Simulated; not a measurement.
Run report: ScRe, geometry relaxation (part 1 of 2)

- system: ScRe (Pmma, 4 atoms in the cell)
- method: DFT PBE, scalar-relativistic, plane waves, PAW, no spin polarisation

The structure was built on a prototype by a generator; it need not be a known phase. It belongs to a series of runs on one base structure; here: AuCd (B19) type (Pmma, No. 51).

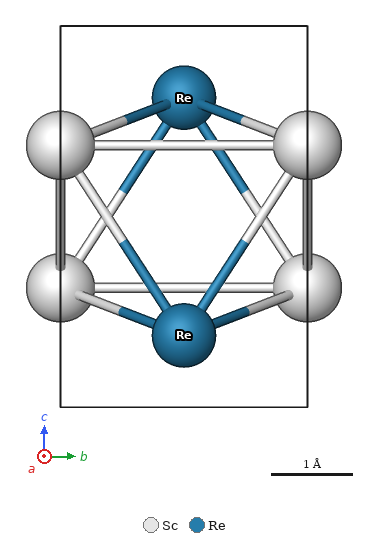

The structure as given in the input (ball-and-stick view of the cell of the calculation, along the a axis). Near neighbours in the crystal (not all of them lie inside the picture): Sc has 8 Re at 2.82 to 2.85 Å and 4 Sc at 2.92 to 3.07 Å; Re has 4 Re at 2.93 to 3.07 Å and 8 Sc at 2.82 to 2.85 Å.

Results in brief:

- outcome: converged
- space group (tolerance 0.01 Å): Pmma (51)
- electrons treated: 52
- free energy: −26007.0552 eV
- Fermi energy: 16.242 eV
- gap on the k-point mesh: none (metallic)
- pressure: −0.12 GPa
- final volume: 70.08 Å³
- largest force (length of the vector) at the end: 0.012 eV/Å
- final cell: a = 4.634 Å, b = 3.347 Å, c = 4.518 Å, α = 90.00°, β = 90.00°, γ = 90.00°
- hardware: 1 thread of AMD EPYC (Zen 3), 24 GiB of memory available, shared host
- wall time: 20 s
- peak memory: 0.45 GiB

Spin–orbit coupling is left out, which matters for Re.

Input:
```yaml
crystal:
  lattice:
    - [4.6414862204, 0.0, 0.0]
    - [0.0, 3.0715717635, 0.0]
    - [0.0, 0.0, 4.7389964351]
  atoms:
    - { symbol: Sc, position: [0.75, 0.0, 0.687] }
    - { symbol: Sc, position: [0.25, 0.0, 0.313] }
    - { symbol: Re, position: [0.75, 0.5, 0.188] }
    - { symbol: Re, position: [0.25, 0.5, 0.812] }
basis:
  ecutwfc: 420
kpoints:
  mp_grid: { grid: [4, 6, 4] }
hamiltonian:
  xc: pbe
scf:
  occupations: { method: gaussian, width: 0.1 }
  lower_state_search: "off"
output:
  forces: true
  stress: true
  eigenvalues: true
relax:
  adjacent_minimum: "off"
  f_tol: 0.04
  max_steps: 70
  cell: { stress_tol: 0.4 }
```

Launched with:
```bash
dft run input.yaml --threads 1 --pin off --max-ram 2560MiB --backend cpu --events-out ev --progress --plain --runs-dir out
```

The program's output:
```
Engine: dft, x86_64-unknown-linux-gnu
Pseudopotentials: kind: paw
Pseudopotential: Sc, paw, valence charge 11, recommended cutoff 420 eV (normal), Sc.paw
Pseudopotential: Re, paw, valence charge 15, recommended cutoff 420 eV (normal), Re.paw
Functional definition: PBE
  parameter kappa = 0.804
  parameter beta = 0.06672455060314922
  exchange = pbe_x(kappa = kappa, mu = beta*pi^2/3)
  correlation = pbe_c(beta = beta)
Crystal: 4 atoms, lattice volume = 67.562 Å³
Basis set: ecut = 420 eV, 1307 PW (Γ), exchange–correlation on 64×48×64 points (8 copies of the dense FFT grid, shifted against one another)
Bands: 32, of which v1, the nominal top of the filled ones, is band 26 counted from 1 (25 counted from 0)
Symmetry: 8 space group operations
Space group: Pmma (ITA 51), of the structure as read, at distance tolerance 4.1e-5 Å
k-points: 36 of 96
Non-local potential: Sc, projectors of the file, l = 0: 3, l = 1: 2, l = 2: 3, l = 3: 1
Non-local potential: Re, projectors of the file, l = 0: 3, l = 1: 2, l = 2: 2, l = 3: 1
PAW form: soft (Blöchl's): semilocal exchange-correlation on the pseudo side does not see the compensation charge
PAW one-centre angular grid: Sc, 590 points (default); XC on 64 Gauss nodes
PAW one-centre angular grid: Re, 590 points (default); XC on 64 Gauss nodes
Initial density: superposition of atomic densities (neutral atoms: chi_scale 0, normalization atom), corrected by the library's trained network
Initial wavefunctions: pseudopotential atomic-orbital guess
Functional: x = pbe(κ = 0.804, μ = 0.2195149727645171), c = pbe(β = 0.06672455060314922)
SCF iter   1: F=—  HF=-26006.741200 eV  |F-HF|=—  |Δ(HF+E_count)|=         —  Δρ=1.19e-2  dr2=1.91e-1  ethr=1.77e-3  ⟨swp⟩=3.7  Hψ=3693  notcnv=0
preconditioner: auto → Kerker (q_TF=auto, 2.612 Å⁻¹)  [metal: Δε(μ)=0.013 eV  Ē_g=3.889 eV  σ=0.100 eV  W_gap=0.07  n_scr=18 (ndim 8)  ℏωp=20.2 eV  f_vac=0.000  D(μ)=9.59/eV (n_scr^D=152)]
SCF iter   2: F=—  HF=-26006.720304 eV  |F-HF|=—  |Δ(HF+E_count)|=   2.09e-2  Δρ=5.80e-3  dr2=4.89e-2  ethr=3.68e-4  ⟨swp⟩=1.0  Hψ=1440  notcnv=0
SCF iter   3: F=—  HF=-26006.712731 eV  |F-HF|=—  |Δ(HF+E_count)|=   7.57e-3  Δρ=7.67e-4  dr2=5.72e-4  ethr=9.41e-5  ⟨swp⟩=2.0  Hψ=1412  notcnv=0
SCF iter   4: F=—  HF=-26006.712642 eV  |F-HF|=—  |Δ(HF+E_count)|=   8.87e-5  Δρ=1.47e-4  dr2=1.86e-5  ethr=1.10e-6  ⟨swp⟩=2.0  Hψ=1473  notcnv=0
SCF iter   5: F=—  HF=-26006.712680 eV  |F-HF|=—  |Δ(HF+E_count)|=   3.76e-5  Δρ=3.84e-5  dr2=7.84e-7  ethr=3.58e-8  ⟨swp⟩=2.1  Hψ=1413  notcnv=0  defer=5
SCF iter   6: F=-26006.712680 eV  HF=-26006.712680 eV  |F-HF|=1.50e-8  |Δ(HF+E_count)|=   2.37e-8  Δρ=8.37e-6  dr2=4.37e-8  ethr=1.92e-10  ⟨swp⟩=7.2  Hψ=4673  notcnv=0
SCF 1 converged in 6 iterations: F = -26006.712680 eV  dr2 = 4.37e-8
  greatest PAW one-centre occupation: 1.000 electrons in one spin orbital (limit 2), on the Re atom at site 3 (counted from 0), in its partial waves of l = 0
relax step   1: F+E_penalty+E_count = -26006.71267977 eV  Δ(F+E_penalty+E_count) = +0.000e0 eV  max|allowed force component| = 1.252e0 eV/Å  Δτ_max = 0.0000 Å  P = +6.143 GPa  Ω = 67.562 Å³  (6 SCF iters, dr2 threshold 1.00e-7 eV, accepted)
Crystal: 4 atoms, lattice volume = 72.719 Å³
Basis set: ecut = 420 eV, 1419 PW (Γ), exchange–correlation on 64×48×64 points (8 copies of the dense FFT grid, shifted against one another)
Initial density: handed on by an earlier stage of this run
Initial wavefunctions: those handed on with the density
iter 1 solved again at ethr=3.10e-3 eV; its pass at ethr=3.10e-3 eV (dr2=1.61e0 eV) is discarded
SCF iter   1: F=—  HF=-26007.284867 eV  |F-HF|=—  |Δ(HF+E_count)|=         —  Δρ=2.66e-2  dr2=1.62e0  ethr=3.10e-3  ⟨swp⟩=1.0  Hψ=6047  notcnv=0
preconditioner: auto → Kerker (q_TF=auto, 2.580 Å⁻¹)  [metal: Δε(μ)=0.051 eV  Ē_g=3.824 eV  σ=0.100 eV  W_gap=0.28  n_scr=18 (ndim 8)  ℏωp=19.5 eV  f_vac=0.000  D(μ)=5.94/eV (n_scr^D=66)]
SCF iter   2: F=—  HF=-26007.063897 eV  |F-HF|=—  |Δ(HF+E_count)|=   2.21e-1  Δρ=1.42e-2  dr2=5.39e-1  ethr=3.10e-3  ⟨swp⟩=1.3  Hψ=1174  notcnv=0
SCF iter   3: F=—  HF=-26006.947872 eV  |F-HF|=—  |Δ(HF+E_count)|=   1.16e-1  Δρ=2.14e-3  dr2=7.66e-3  ethr=1.04e-3  ⟨swp⟩=2.0  Hψ=1751  notcnv=0  defer=4
SCF iter   4: F=—  HF=-26006.945944 eV  |F-HF|=—  |Δ(HF+E_count)|=   1.93e-3  Δρ=5.95e-4  dr2=3.19e-4  ethr=1.47e-5  ⟨swp⟩=2.0  Hψ=1616  notcnv=0  defer=4
SCF iter   5: F=—  HF=-26006.945958 eV  |F-HF|=—  |Δ(HF+E_count)|=   1.40e-5  Δρ=1.35e-4  dr2=1.55e-5  ethr=6.13e-7  ⟨swp⟩=2.1  Hψ=1442  notcnv=0  defer=4
SCF iter   6: F=—  HF=-26006.945956 eV  |F-HF|=—  |Δ(HF+E_count)|=   1.67e-6  Δρ=2.87e-5  dr2=4.29e-7  ethr=2.99e-8  ⟨swp⟩=2.6  Hψ=1804  notcnv=0  defer=4
SCF iter   7: F=-26006.945956 eV  HF=-26006.945956 eV  |F-HF|=1.70e-8  |Δ(HF+E_count)|=   5.66e-8  Δρ=7.73e-6  dr2=3.98e-8  ethr=7.69e-10  ⟨swp⟩=5.9  Hψ=4000  notcnv=0
SCF 2 converged in 7 iterations: F = -26006.945956 eV  dr2 = 3.98e-8
relax step   2: F+E_penalty+E_count = -26006.94595597 eV  Δ(F+E_penalty+E_count) = -2.333e-1 eV  max|allowed force component| = 4.049e-1 eV/Å  Δτ_max = 0.1680 Å  P = -3.969 GPa  Ω = 72.719 Å³  energy of the carried Pulay correction = -2.632e-3 eV  (7 SCF iters, dr2 threshold 4.00e-7 eV, accepted)
Crystal: 4 atoms, lattice volume = 71.049 Å³
Basis set: ecut = 420 eV, 1415 PW (Γ), exchange–correlation on 64×48×64 points (8 copies of the dense FFT grid, shifted against one another)
iter 1 solved again at ethr=1.01e-4 eV; its pass at ethr=3.10e-3 eV (dr2=5.25e-2 eV) is discarded
SCF iter   1: F=—  HF=-26007.038070 eV  |F-HF|=—  |Δ(HF+E_count)|=         —  Δρ=5.57e-3  dr2=5.25e-2  ethr=1.01e-4  ⟨swp⟩=1.0  Hψ=6188  notcnv=0
preconditioner: auto → Kerker (q_TF=auto, 2.590 Å⁻¹)  [metal: Δε(μ)=0.006 eV  Ē_g=3.800 eV  σ=0.100 eV  W_gap=0.03  n_scr=18 (ndim 8)  ℏωp=19.7 eV  f_vac=0.000  D(μ)=6.63/eV (n_scr^D=80)]
SCF iter   2: F=—  HF=-26007.031325 eV  |F-HF|=—  |Δ(HF+E_count)|=   6.74e-3  Δρ=3.00e-3  dr2=1.73e-2  ethr=1.01e-4  ⟨swp⟩=1.0  Hψ=1153  notcnv=0
SCF iter   3: F=—  HF=-26007.027643 eV  |F-HF|=—  |Δ(HF+E_count)|=   3.68e-3  Δρ=4.71e-4  dr2=3.95e-4  ethr=3.33e-5  ⟨swp⟩=2.0  Hψ=1482  notcnv=0
SCF iter   4: F=—  HF=-26007.027558 eV  |F-HF|=—  |Δ(HF+E_count)|=   8.52e-5  Δρ=1.27e-4  dr2=9.86e-6  ethr=7.60e-7  ⟨swp⟩=2.0  Hψ=1507  notcnv=0
SCF iter   5: F=—  HF=-26007.027557 eV  |F-HF|=—  |Δ(HF+E_count)|=   9.96e-7  Δρ=2.58e-5  dr2=4.67e-7  ethr=1.90e-8  ⟨swp⟩=2.0  Hψ=1878  notcnv=0
SCF iter   6: F=-26007.027557 eV  HF=-26007.027557 eV  |F-HF|=1.68e-9  |Δ(HF+E_count)|=   4.65e-8  Δρ=5.60e-6  dr2=1.81e-8  ethr=7.69e-10  ⟨swp⟩=5.0  Hψ=4019  notcnv=0
SCF 3 converged in 6 iterations: F = -26007.027557 eV  dr2 = 1.81e-8
relax step   3: F+E_penalty+E_count = -26007.02755702 eV  Δ(F+E_penalty+E_count) = -8.160e-2 eV  max|allowed force component| = 7.611e-2 eV/Å  Δτ_max = 0.0242 Å  P = -1.531 GPa  Ω = 71.049 Å³  energy of the carried Pulay correction = -1.802e-3 eV  (6 SCF iters, dr2 threshold 4.00e-7 eV, accepted)
Crystal: 4 atoms, lattice volume = 70.642 Å³
iter 1 solved again at ethr=1.95e-5 eV; its pass at ethr=3.10e-3 eV (dr2=1.01e-2 eV) is discarded
SCF iter   1: F=—  HF=-26007.046483 eV  |F-HF|=—  |Δ(HF+E_count)|=         —  Δρ=5.06e-3  dr2=1.02e-2  ethr=1.95e-5  ⟨swp⟩=1.7  Hψ=6063  notcnv=0
preconditioner: auto → Kerker (q_TF=auto, 2.592 Å⁻¹)  [metal: Δε(μ)=0.005 eV  Ē_g=3.859 eV  σ=0.100 eV  W_gap=0.03  n_scr=18 (ndim 8)  ℏωp=19.8 eV  f_vac=0.000  D(μ)=5.69/eV (n_scr^D=64)]
SCF iter   2: F=—  HF=-26007.044677 eV  |F-HF|=—  |Δ(HF+E_count)|=   1.81e-3  Δρ=2.76e-3  dr2=2.91e-3  ethr=1.95e-5  ⟨swp⟩=1.0  Hψ=1152  notcnv=0
SCF iter   3: F=—  HF=-26007.044201 eV  |F-HF|=—  |Δ(HF+E_count)|=   4.76e-4  Δρ=3.55e-4  dr2=6.82e-5  ethr=5.60e-6  ⟨swp⟩=2.0  Hψ=1887  notcnv=0
SCF iter   4: F=—  HF=-26007.044179 eV  |F-HF|=—  |Δ(HF+E_count)|=   2.22e-5  Δρ=5.65e-5  dr2=3.70e-6  ethr=1.31e-7  ⟨swp⟩=1.8  Hψ=1687  notcnv=0
iter 5 did not close the SCF: its close was put off for the readings that it lacked (scf_convergence_deferred on its scf_iter line)
SCF iter   5: F=-26007.044178 eV  HF=-26007.044178 eV  |F-HF|=4.01e-8  |Δ(HF+E_count)|=   3.60e-7  Δρ=1.23e-5  dr2=8.59e-8  ethr=7.12e-9  ⟨swp⟩=2.0  Hψ=1690  notcnv=0
SCF iter   6: F=-26007.044178 eV  HF=-26007.044178 eV  |F-HF|=2.18e-9  |Δ(HF+E_count)|=   1.28e-8  Δρ=2.89e-6  dr2=6.29e-9  ethr=1.65e-10  ⟨swp⟩=2.0  Hψ=3729  notcnv=0
SCF 4 converged in 6 iterations: F = -26007.044178 eV  dr2 = 6.29e-9
relax step   4: F+E_penalty+E_count = -26007.04417843 eV  Δ(F+E_penalty+E_count) = -1.662e-2 eV  max|allowed force component| = 9.434e-2 eV/Å  Δτ_max = 0.0451 Å  P = -1.299 GPa  Ω = 70.642 Å³  energy of the carried Pulay correction = -1.596e-3 eV  (6 SCF iters, dr2 threshold 4.00e-7 eV, accepted)
Crystal: 4 atoms, lattice volume = 69.860 Å³
Basis set: ecut = 420 eV, 1375 PW (Γ), exchange–correlation on 64×48×64 points (8 copies of the dense FFT grid, shifted against one another)
iter 1 solved again at ethr=9.55e-6 eV; its pass at ethr=3.10e-3 eV (dr2=4.96e-3 eV) is discarded
SCF iter   1: F=—  HF=-26007.053586 eV  |F-HF|=—  |Δ(HF+E_count)|=         —  Δρ=1.97e-3  dr2=4.35e-3  ethr=9.55e-6  ⟨swp⟩=1.1  Hψ=5564  notcnv=0
preconditioner: auto → Kerker (q_TF=auto, 2.597 Å⁻¹)  [metal: Δε(μ)=0.026 eV  Ē_g=3.898 eV  σ=0.100 eV  W_gap=0.14  n_scr=18 (ndim 8)  ℏωp=19.9 eV  f_vac=0.000  D(μ)=5.18/eV (n_scr^D=62)]
SCF iter   2: F=—  HF=-26007.053098 eV  |F-HF|=—  |Δ(HF+E_count)|=   4.88e-4  Δρ=1.07e-3  dr2=1.23e-3  ethr=8.37e-6  ⟨swp⟩=1.1  Hψ=1162  notcnv=0
SCF iter   3: F=—  HF=-26007.052886 eV  |F-HF|=—  |Δ(HF+E_count)|=   2.12e-4  Δρ=1.67e-4  dr2=3.20e-5  ethr=2.37e-6  ⟨swp⟩=2.0  Hψ=1448  notcnv=0
SCF iter   4: F=—  HF=-26007.052817 eV  |F-HF|=—  |Δ(HF+E_count)|=   6.96e-5  Δρ=3.65e-5  dr2=8.99e-7  ethr=6.15e-8  ⟨swp⟩=2.0  Hψ=1473  notcnv=0
iter 5 did not close the SCF: its close was put off for the readings that it lacked (scf_convergence_deferred on its scf_iter line)
SCF iter   5: F=-26007.052816 eV  HF=-26007.052816 eV  |F-HF|=2.01e-8  |Δ(HF+E_count)|=   1.35e-7  Δρ=8.05e-6  dr2=5.00e-8  ethr=1.73e-9  ⟨swp⟩=2.3  Hψ=1674  notcnv=0
SCF iter   6: F=-26007.052816 eV  HF=-26007.052816 eV  |F-HF|=5.06e-10  |Δ(HF+E_count)|=   9.35e-9  Δρ=1.98e-6  dr2=2.54e-9  ethr=9.62e-11  ⟨swp⟩=2.1  Hψ=3633  notcnv=0
SCF 5 converged in 6 iterations: F = -26007.052816 eV  dr2 = 2.54e-9
relax step   5: F+E_penalty+E_count = -26007.05281648 eV  Δ(F+E_penalty+E_count) = -8.638e-3 eV  max|allowed force component| = 7.289e-3 eV/Å  Δτ_max = 0.0082 Å  P = +0.350 GPa  Ω = 69.860 Å³  energy of the carried Pulay correction = -1.198e-3 eV  (6 SCF iters, dr2 threshold 4.00e-7 eV, accepted)
Crystal: 4 atoms, lattice volume = 70.084 Å³
Basis set: ecut = 420 eV, 1383 PW (Γ), exchange–correlation on 64×48×64 points (8 copies of the dense FFT grid, shifted against one another)
iter 1 solved again at ethr=4.93e-7 eV; its pass at ethr=3.10e-3 eV (dr2=2.56e-4 eV) is discarded
SCF iter   1: F=—  HF=-26007.053405 eV  |F-HF|=—  |Δ(HF+E_count)|=         —  Δρ=8.43e-4  dr2=3.92e-4  ethr=4.93e-7  ⟨swp⟩=2.7  Hψ=5721  notcnv=0
preconditioner: auto → Kerker (q_TF=auto, 2.596 Å⁻¹)  [metal: Δε(μ)=0.022 eV  Ē_g=3.890 eV  σ=0.100 eV  W_gap=0.13  n_scr=18 (ndim 8)  ℏωp=19.8 eV  f_vac=0.000  D(μ)=5.27/eV (n_scr^D=62)]
SCF iter   2: F=—  HF=-26007.053262 eV  |F-HF|=—  |Δ(HF+E_count)|=   1.43e-4  Δρ=4.36e-4  dr2=1.10e-4  ethr=4.93e-7  ⟨swp⟩=1.5  Hψ=1200  notcnv=0
SCF iter   3: F=—  HF=-26007.053237 eV  |F-HF|=—  |Δ(HF+E_count)|=   2.59e-5  Δρ=6.55e-5  dr2=3.04e-6  ethr=2.11e-7  ⟨swp⟩=2.1  Hψ=1415  notcnv=0
iter 4 did not close the SCF: its close was put off for the readings that it lacked (scf_convergence_deferred on its scf_iter line)
SCF iter   4: F=-26007.053236 eV  HF=-26007.053236 eV  |F-HF|=4.08e-8  |Δ(HF+E_count)|=   6.26e-7  Δρ=1.28e-5  dr2=1.03e-7  ethr=5.85e-9  ⟨swp⟩=2.2  Hψ=1424  notcnv=0
iter 5 did not close the SCF: its close was put off for the readings that it lacked (scf_convergence_deferred on its scf_iter line)
SCF iter   5: F=-26007.053236 eV  HF=-26007.053236 eV  |F-HF|=2.33e-9  |Δ(HF+E_count)|=   1.07e-8  Δρ=3.03e-6  dr2=5.57e-9  ethr=1.97e-10  ⟨swp⟩=2.1  Hψ=1524  notcnv=0
SCF iter   6: F=-26007.053236 eV  HF=-26007.053236 eV  |F-HF|=9.09e-11  |Δ(HF+E_count)|=   1.03e-9  Δρ=6.21e-7  dr2=2.71e-10  ethr=1.07e-11  ⟨swp⟩=1.0  Hψ=3047  notcnv=0
SCF 6 converged in 6 iterations: F = -26007.053236 eV  dr2 = 2.71e-10
```
